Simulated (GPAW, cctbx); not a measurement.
# HfN: does the functional change the density? PBE, LDA, revPBE and r²SCAN

HfN, cubic, space group Fm3̄m (No. 225); a = 4.549 Å. The same cell was run with PBE, LDA, revPBE and r²SCAN in GPAW, and the bars show how far three structure factors of the conventional cell lie from those by PBE. The geometry is the one relaxed with PBE. Core electrons are frozen as in free atoms, for r²SCAN as in those by PBE.

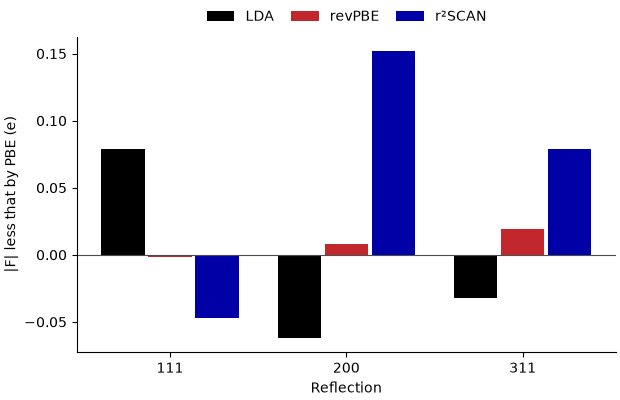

| functional | F(111) (e) | F(200) (e) | F(311) (e) |
| --- | --- | --- | --- |
| PBE | 225.663 | 255.421 | 188.874 |
| LDA | 225.742 | 255.359 | 188.842 |
| revPBE | 225.661 | 255.429 | 188.893 |
| r²SCAN | 225.616 | 255.573 | 188.953 |

The largest difference is 0.152 e, by r²SCAN on 200. For comparison, bonding itself changes |F| of 200 by 0.825 e with PBE, so the choice of functional is a small correction to it.

Unless a measurement is named, the values are calculated.

Measured cost of the runs behind these results (HfN), on shared hosts:

| program | run | level | atoms | k-mesh | cutoff | hardware | runs | wall time |
| --- | --- | --- | --- | --- | --- | --- | --- | --- |
| GPAW | SCF and density | PBE | 2 | 7×7×7 | 550 eV | 4 MPI ranks of Arm Neoverse V2 | 1 | 4.4 s |
| cctbx | structure factors | – | – | – | – | 1 thread of Arm Neoverse V2 | 2 | 0.18 s each |
| GPAW | SCF and density | LDA | 2 | 7×7×7 | 550 eV | 4 MPI ranks of Arm Neoverse V2 | 1 | 4.1 s |
| GPAW | SCF and density | revPBE | 2 | 7×7×7 | 550 eV | 4 MPI ranks of Arm Neoverse V2 | 1 | 4.4 s |
| GPAW | SCF and density | r2SCAN | 2 | 7×7×7 | 550 eV | 4 MPI ranks of Arm Neoverse V2 | 1 | 6.8 s |

Each time is that of one step. Some steps read the files of earlier runs, which need not all be listed here.
